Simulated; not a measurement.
ClGeH₃

| atom | x (Å) | y (Å) | z (Å) |
| --- | --- | --- | --- |
| Ge | 0.2965 | 0.0000 | 0.0836 |
| Cl | 0.7257 | 0.0000 | 2.1903 |
| H | 1.6437 | 0.0000 | -0.6665 |
| H | -0.5174 | 1.2724 | -0.2267 |
| H | -0.5174 | -1.2724 | -0.2267 |

Theory: RKS LDA/def2-SVP.

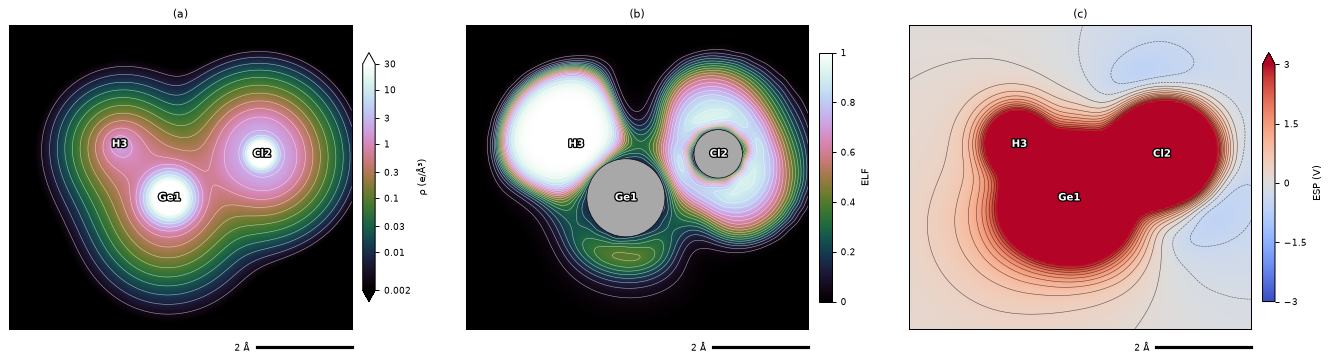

Figure 1. (a) electron density; (b) ELF; (c) electrostatic potential on the plane of atoms Cl2, Ge1 and H3. Grey discs cover the atomic cores in the ELF map.

Read the bonding off the picture.

Atoms in the plane: Ge, Cl and H. Ge–Cl (2.15 Å): the density is about 0.72 e/Å³ at the midpoint; the ELF peaks at about 0.85 in the valence shell of Cl, 0.8 Å from its nucleus, and is about 0.65 at the midpoint. Ge–H (1.54 Å): the density is about 1 e/Å³ at the midpoint; the ELF climbs to about 1 towards the hydrogen. The ELF also peaks beside Cl2, away from the bonds: lone-pair regions. In this plane, outside the dense part of the molecule, the potential is most negative (−0.6 V) near Cl2.

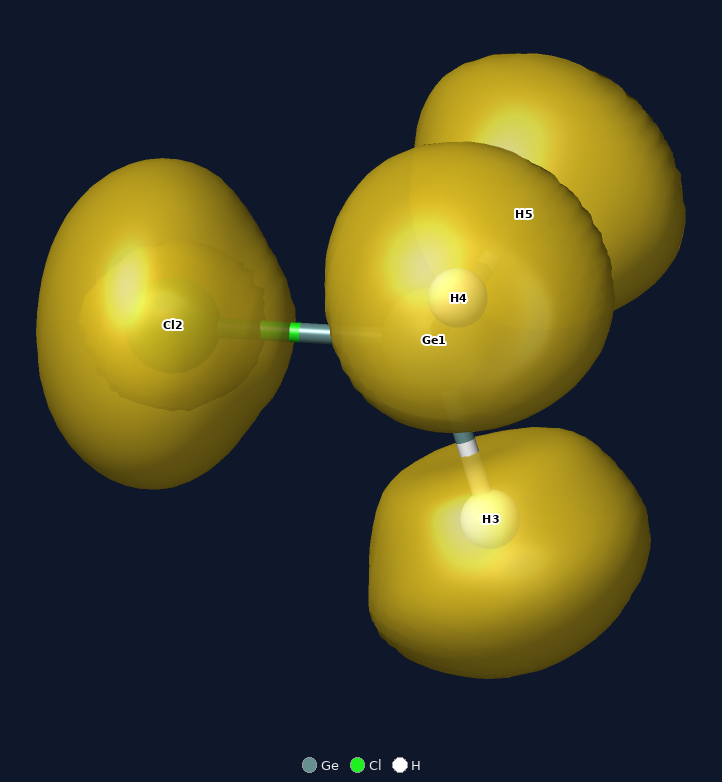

Figure 2. Isosurface of the electron localisation function at 0.75 (yellow), seen at an oblique angle. Only the valence region is drawn (cores and ρ < 0.01 e/Å³ removed).

Describe the localisation domains.

The surface consists of three regions around hydrogen nuclei and one region wrapped around Cl (its valence shell).

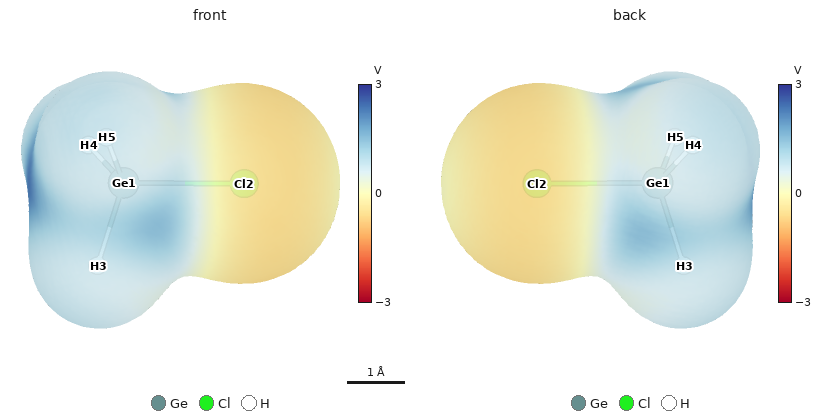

Figure 3. The electrostatic potential painted on the density surface at 0.004 e/bohr³, seen from the front and from behind; red is negative and blue positive.

Which sites attract a positive test charge, and which a negative one?

A positive charge is drawn to the negative regions and a negative charge to the positive ones. The most negative region (about −0.6 V) lies over Cl2, the most positive (about +2.3 V) over Ge1.

The LDA/def2-SVP relaxation behind this (5 atoms in its input) took 7.3 s on one thread of Intel Xeon Platinum 8559C (Emerald Rapids), with a peak memory of 0.13 GiB. Launch command: `dft run input.yaml --threads 1 --pin off --max-ram 2048MiB --backend cpu --events-out ev --progress --plain --runs-dir out`. The host was shared, so the time is rough. The program was a development build.
